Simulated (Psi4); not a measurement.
# C5H8 (cyclopentene): HF/def2-SVP

Aim: the energy change on altering one bond length of C5H8 (cyclopentene) at HF/def2-SVP, from 2 runs. 

Program for the calculation: Psi4 1.11.

1 further run of the same task is left out (set aside as unsound or not needed).

### Step 1. The molecule

C5H8: 13 atoms, total charge 0, spin state singlet. SMILES: `C1=CCCC1`. The coordinates come from a PBE0-D4/def2-TZVP relaxation. This is one conformer, not always the lowest.

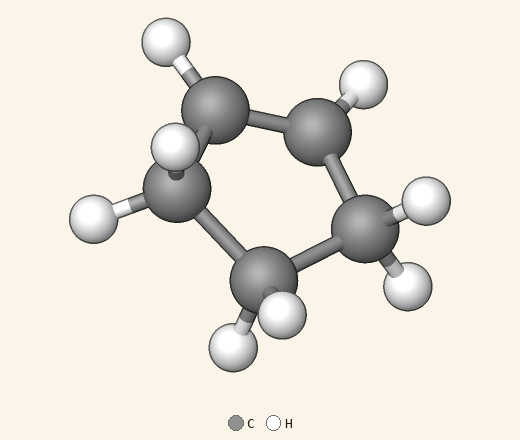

The structure, seen from a chosen angle (carbon grey, hydrogen white).

### Step 2. Energy and gradient at HF/def2-SVP

File calc.py:

```python
import psi4

psi4.set_memory(1600000000)
psi4.set_num_threads(1)
psi4.set_output_file('run.log', False)

geom = psi4.geometry("""
0 1
C     -1.47706663     2.03521614     0.44489822
C     -1.36935224     0.19405598     2.14682336
C      0.48322187    -1.82324556     1.40897980
C      1.03111016    -1.21533956    -1.37993471
C      0.28410143     1.57162853    -1.72979860
H     -2.62278868     3.72485806     0.61459563
H     -2.41469204     0.16130702     3.90823708
H     -0.25516972    -3.73562950     1.67195409
H      2.19045714    -1.69228754     2.58045882
H      2.98548382    -1.59606268    -1.91567206
H     -0.17270207    -2.39222320    -2.57647150
H     -0.58764813     1.93267960    -3.56861551
H      1.92500731     2.83504272    -1.60547352
units au
symmetry c1
no_reorient
no_com
""")

psi4.set_options({
    'basis': 'def2-SVP',
    'puream': True,
    'e_convergence': 1e-09,
    'd_convergence': 1e-08,
    'scf_type': 'pk',
})

e, wfn = psi4.gradient('scf', molecule=geom, return_wfn=True)
psi4.oeprop(wfn, 'WIBERG_LOWDIN_INDICES', 'QUADRUPOLE', 'DIPOLE')
print('gradient / Eh bohr^-1')
print(e.np.round(6))
print(f'energy = {wfn.energy():.10f} Eh')
```

The run is started by

```console
python calc.py
```

run.log:

```text
[...]
  Running in c1 symmetry.
[...]
  Nuclear repulsion =  172.075307856855517
[...]
  Multiplicity = 1
[...]
  Nalpha       = 19
  Nbeta        = 19
[...]
    Number of basis functions: 110
[...]
   @RHF iter   1:  -193.70519974396316   -1.64817e-01   3.96308e-03 DIIS/ADIIS
[...]
   @RHF iter  10:  -193.83744835743695   -1.20792e-11   8.62793e-09 DIIS
[...]
    Orbital Energies [Eh]
    ---------------------
    Doubly Occupied:
       1A    -11.222446     2A    -11.222317     3A    -11.221644
       4A    -11.220049     5A    -11.219717     6A     -1.124582
       7A     -0.954180     8A     -0.947555     9A     -0.778518
      10A     -0.716085    11A     -0.675380    12A     -0.636308
      13A     -0.550706    14A     -0.535359    15A     -0.493777
      16A     -0.492371    17A     -0.483745    18A     -0.477366
      19A     -0.341765
[...]
  @RHF Final Energy:  -193.83744835743695
   => Energetics <=
    Nuclear Repulsion Energy =            172.0753078568555168
    One-Electron Energy =                -601.1977715626499048
    Two-Electron Energy =                 235.2850153483574616
    Total Energy =                       -193.8374483574369549
[...]
  -Total Gradient:
     Atom            X                  Y                   Z
    ------   -----------------  -----------------  -----------------
       1        0.003458581428     0.002772017046    -0.008444979033
       2        0.004102882658    -0.008406967376     0.001864196700
       3       -0.003727214823     0.004768970399    -0.002254846247
       4       -0.001177755175     0.002600946212     0.002878357689
       5       -0.003326390127    -0.002875855265     0.004758326434
       6       -0.000146465398     0.000774228640    -0.000127192141
       7       -0.000107662717    -0.000206563816     0.000759745727
       8       -0.000322199204    -0.000639059139     0.000175157889
       9        0.000968823281     0.000299026533     0.000730678823
      10        0.000517492893     0.000222207700     0.000210977761
      11       -0.000819702991    -0.000280617599    -0.000253482110
      12       -0.000363267825     0.000204540082    -0.000605030857
[...]
 Multipole Moments:
 ------------------------------------------------------------------------------------
     Multipole            Electronic (a.u.)      Nuclear  (a.u.)        Total (a.u.)
 ------------------------------------------------------------------------------------
 L = 1.  Multiply by 2.5417464519 to convert [e a0] to [Debye]
 Dipole X            :          5.2973001           -5.2399648            0.0573352
 Dipole Y            :         -3.8229915            3.8115777           -0.0114139
 Dipole Z            :         -4.4708152            4.4548214           -0.0159938
 Magnitude           :                                                    0.0606086
 L = 2.  Multiply by 1.3450342976 to convert [e a0^2] to [Debye ang]
 Quadrupole XX       :        -87.3275984           63.1724346          -24.1551638
 Quadrupole XY       :         42.3365175          -42.7001812           -0.3636637
[...]
```

Standard output:

```text
gradient / Eh bohr^-1
[[ 0.003459  0.002772 -0.008445]
 [ 0.004103 -0.008407  0.001864]
 [-0.003727  0.004769 -0.002255]
 [-0.001178  0.002601  0.002878]
 [-0.003326 -0.002876  0.004758]
 [-0.000146  0.000774 -0.000127]
 [-0.000108 -0.000207  0.00076 ]
 [-0.000322 -0.000639  0.000175]
 [ 0.000969  0.000299  0.000731]
 [ 0.000517  0.000222  0.000211]
 [-0.00082  -0.000281 -0.000253]
 [-0.000363  0.000205 -0.000605]
 [ 0.000943  0.000767  0.000308]]
energy = -193.8374483574 Eh
```

Wall time 6.6 s (1 thread of Intel Xeon 6975P-C (Granite Rapids), shared host); peak memory 0.47 GiB.

### Step 3. The distorted shape at the same level

File job.inp:

```
memory 1600 MB

molecule mol {
  0 1
  C
  C 1 r2
  C 2 r3 1 a3
  C 3 r4 2 a4 1 d4
  C 1 r5 2 a5 3 d5
  H 1 r6 2 a6 3 d6
  H 2 r7 1 a7 6 d7
  H 3 r8 2 a8 7 d8
  H 3 r9 8 a9 2 d9
  H 4 r10 5 a10 1 d10
  H 4 r11 10 a11 3 d11
  H 5 r12 1 a12 6 d12
  H 5 r13 12 a13 1 d13

  r2 = 1.328016
  r3 = 1.501031
  a3 = 111.92466
  r4 = 1.538057
  a4 = 102.942
  d4 = -13.34078
  r5 = 1.50103
  a5 = 111.92433
  d5 = 0.01473
  r6 = 1.084021
  a6 = 124.95652
  d6 = -177.34528
  r7 = 1.084024
  a7 = 124.95632
  d7 = 0.01649
  r8 = 1.2577
  a8 = 113.05555
  d8 = 47.57997
  r9 = 1.097857
  a9 = 106.2934
  d9 = 121.05146
  r10 = 1.091125
  a10 = 112.91623
  d10 = -144.48329
  r11 = 1.092968
  a11 = 107.26006
  d11 = -120.19297
  r12 = 1.093689
  a12 = 113.05884
  d12 = -47.59734
  r13 = 1.097867
  a13 = 106.29236
  d13 = -121.04748
  symmetry c1
}

set {
  puream true
  e_convergence 1e-09
  d_convergence 1e-08
  scf_type pk
}

gradient('hf/def2-SVP')
```

The run is started by

```console
psi4 job.inp job.out -n 1
```

job.out, cut to the lines that bear on the results:

```text
[...]
  Running in c1 symmetry.
[...]
  Nuclear repulsion =  171.400931931367438
[...]
  Multiplicity = 1
[...]
  Nalpha       = 19
  Nbeta        = 19
[...]
    Number of basis functions: 110
[...]
   @RHF iter   1:  -193.68899749070505   -2.40678e-01   3.97725e-03 DIIS/ADIIS
[...]
   @RHF iter  11:  -193.82431590148380   -1.05160e-11   9.33447e-09 DIIS
[...]
  @RHF Final Energy:  -193.82431590148380
   => Energetics <=
    Nuclear Repulsion Energy =            171.4009319313674382
    One-Electron Energy =                -599.8289624727397040
    Two-Electron Energy =                 234.6037146398884659
    Total Energy =                       -193.8243159014838000
[...]
 Multipole Moments:
 ------------------------------------------------------------------------------------
     Multipole            Electronic (a.u.)      Nuclear  (a.u.)        Total (a.u.)
 ------------------------------------------------------------------------------------
 L = 1.  Multiply by 2.5417464519 to convert [e a0] to [Debye]
 Dipole X            :          0.2018668           -0.1377518            0.0641150
 Dipole Y            :          1.7643356           -1.8037786           -0.0394431
 Dipole Z            :         -0.1757272            0.1016503           -0.0740769
 Magnitude           :                                                    0.1056119
[...]
  -Total Gradient:
     Atom            X                  Y                   Z
    ------   -----------------  -----------------  -----------------
       1       -0.000167008191    -0.005008904258    -0.007526818003
       2        0.001426719430    -0.005543611145     0.005057805801
       3        0.040293750667     0.010577717372    -0.051542506213
       4        0.003753663521     0.004375171077    -0.001508993966
       5       -0.001505869048     0.003195039295     0.005053806609
       6       -0.000027678185     0.000410136164    -0.000815790887
       7        0.000074526023     0.000652919921     0.000706682768
       8       -0.047609380177    -0.008748505505     0.053668984467
       9        0.003815587545     0.000149808295    -0.002000823770
      10        0.000503027420    -0.000272020634    -0.000282411014
      11       -0.001364482246     0.000290458008     0.000287843377
      12       -0.000433442454     0.000067416017    -0.000700625238
[...]
```

It took 6.6 s on 1 thread of Intel Xeon 6975P-C (Granite Rapids), shared host; peak memory 0.47 GiB.

### Step 4. Summary of results

At HF/def2-SVP:

| quantity | value |
| --- | --- |
| first shape: total energy | -193.83745 Eh |
| first shape: dipole moment | 0.15 D |
| first shape: HOMO energy | -9.30 eV |
| first shape: LUMO energy | 4.90 eV |
| first shape: HOMO–LUMO gap | 14.20 eV |
| first shape: largest force on an atom | 0.490 eV/Å |
| distorted shape: total energy | -193.82432 Eh |
| distorted shape: dipole moment | 0.27 D |
| distorted shape: HOMO energy | -9.30 eV |
| distorted shape: LUMO energy | 4.68 eV |
| distorted shape: HOMO–LUMO gap | 13.97 eV |
| distorted shape: largest force on an atom | 3.716 eV/Å |
| energy change with the C3–H8 bond stretched from 1.094 to 1.258 Å | 0.357 eV |

In words: With the C3–H8 bond stretched from 1.094 to 1.258 Å the energy rises by 0.36 eV (34.5 kJ/mol). The first shape isn't relaxed at this level, so the change isn't measured from a minimum. The largest force (first shape) is 0.49 eV/Å: the shape isn't a stationary point for this species at this level.
